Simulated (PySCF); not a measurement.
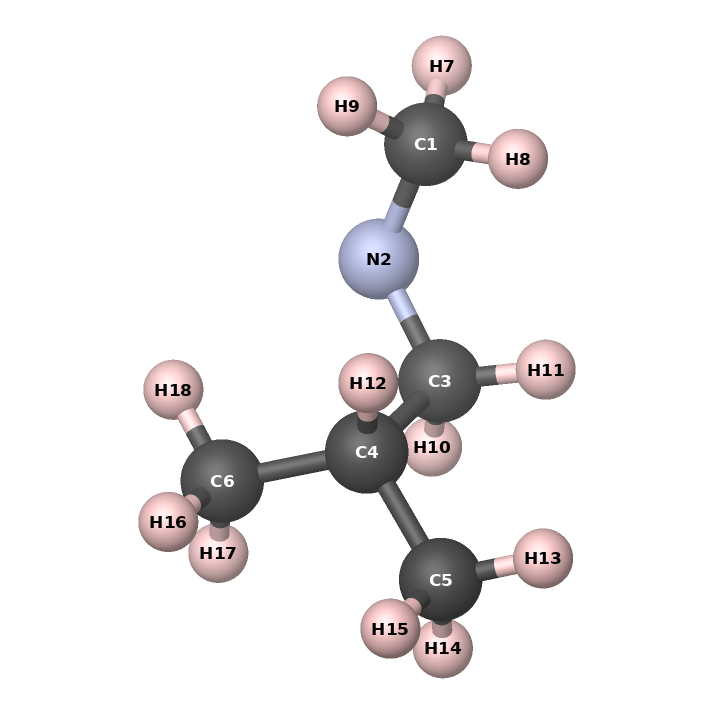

State: neutral, doublet. The computed structure is the end point of a GFN2-xTB optimisation. No frequency run is at hand to confirm it as a minimum. Level of theory: UKS B3LYP, pcH-1 on C H N, non-relativistic (PySCF 2.14.0).

Give the isotropic hyperfine couplings (Fermi-contact term alone) of C1, N2, C3, C4, C5, C6, H7, H8, H9, H10, H11, H12, H13, H14, H15, H16, H17, H18.

| atom | isotope | a_iso (MHz) |
| --- | --- | --- |
| C1 | 13C | −35.4 |
| N2 | 14N | 35.3 |
| C3 | 13C | −34.6 |
| C4 | 13C | 75.0 |
| C5 | 13C | 0.3 |
| C6 | 13C | −1.5 |
| H7 | 1H | 117.5 |
| H8 | 1H | 0.8 |
| H9 | 1H | 151.5 |
| H10 | 1H | 48.2 |
| H11 | 1H | 35.0 |
| H12 | 1H | −6.5 |
| H13 | 1H | 0.1 |
| H14 | 1H | −0.4 |
| H15 | 1H | 7.7 |
| H16 | 1H | 1.0 |
| H17 | 1H | 1.3 |
| H18 | 1H | −0.3 |

The PySCF run behind this (18 atoms in its input) took 60 s on one thread of Arm Neoverse V1, with a peak memory of 0.98 GiB. The host was shared, so the time is rough.
